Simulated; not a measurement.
# Relaxing amorphous 50ZnO–25In₂O₃–25Ga₂O₃ (mol %) with density-functional theory

Amorphous 50ZnO–25In₂O₃–25Ga₂O₃ (mol %) at 6.08 g/cm³. 84 atoms were held at 2600 K for 0.7 ps with the machine-learned potential MACE-MP-0b2 and cooled to 300 K within 2.7 ps, a quench that leaves the atoms little time to order. After that the atoms were relaxed with PBE in the fixed cell. The density was set from the start. At this density PBE finds a pressure of 1.9 GPa: the cell would rather grow. The plots compare the cell that the potential left with the relaxed one, as smoothed shares.

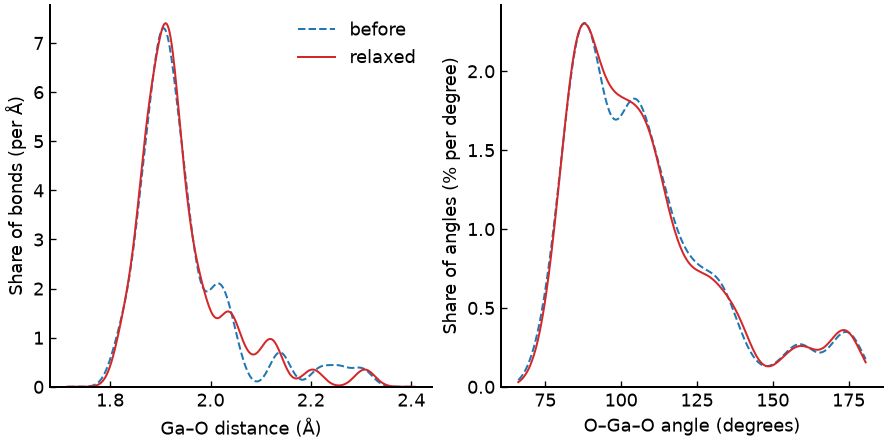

The mean Ga–O bond goes from 1.947 to 1.944 Å, and its spread from 0.100 to 0.093 Å. The O–Ga–O angles average 107.3° before and 107.4° after, with standard deviations of 24.3° and 24.2°. The relaxation frees 2 meV per atom. No Ga atom changes its number of O neighbours.

Unless a measurement is named, the values are calculated.

What the underlying runs cost (PBE, ZnInGaO4, 84 atoms, k-mesh 1×1×1, cutoff 420 eV), all on 4 threads of Arm Neoverse V1, shared host:

| run | wall time |
| --- | --- |
| SCF | 19 s |
| relaxation of atoms | 98 s |
